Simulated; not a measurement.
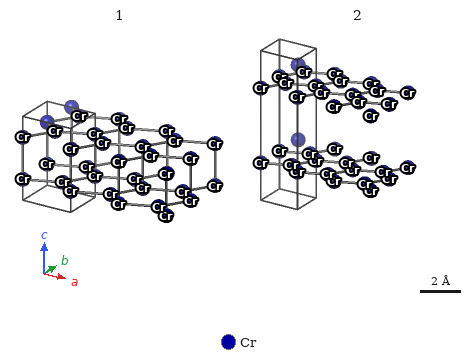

Two geometries of solid Cr (built on the graphite_194 type) (coarse preliminary run), drawn at one scale. One is the start of a relaxation, the other its converged end. Style: ball-and-stick. Shown: the cell of the calculation, repeated 3 × 2 × 1 with one cell outlined, slightly off an axis.

Computed with DFT r2SCAN, scalar-relativistic, plane waves, PAW. Settings: plane-wave cutoff 500 eV; k-point mesh 6 × 6 × 2; occupations gaussian; smearing width 0.1 eV; no spin polarisation; cell and atoms relaxed; force threshold 0.04 eV/Å; at most 70 steps.

**Which of the two is the end point?**

Structure 1 is the relaxed one. Case: graphite type (P6_3/mmc, No. 194). No atom moves by more than 0.005 Å relative to the cell. The drawn cell changes as follows: a = b 2.881 → 3.763 Å (+30.6 %), c 7.847 → 4.401 Å (−43.9 %); the volume changes by −4.3 %. Among the contacts that change: Cr–Cr 3.924 → 2.200 Å, Cr–Cr 1.664 → 2.173 Å. New bonds form: Cr–Cr (3.92 → 2.20 Å). The space group stays P6_3/mmc (No. 194). Over 15 accepted moves (17 points after the start) the energy falls by 3979 meV per atom. All forces vanish by symmetry, so only the cell relaxes. The pressure goes from 108.09 to 0.10 GPa. The SCF was repeated twice at an unchanged geometry on a basis and grid sized afresh for the cell, which shifted the energy by 49.8 meV per atom at most.

Limits of the set-up: the k-point mesh is coarse for a cell with partly filled bands.

Run time: the r2SCAN cell relaxation behind this (4 atoms in its input) took 1.8 min of wall time on one thread (processor not recorded). The program was a development build.
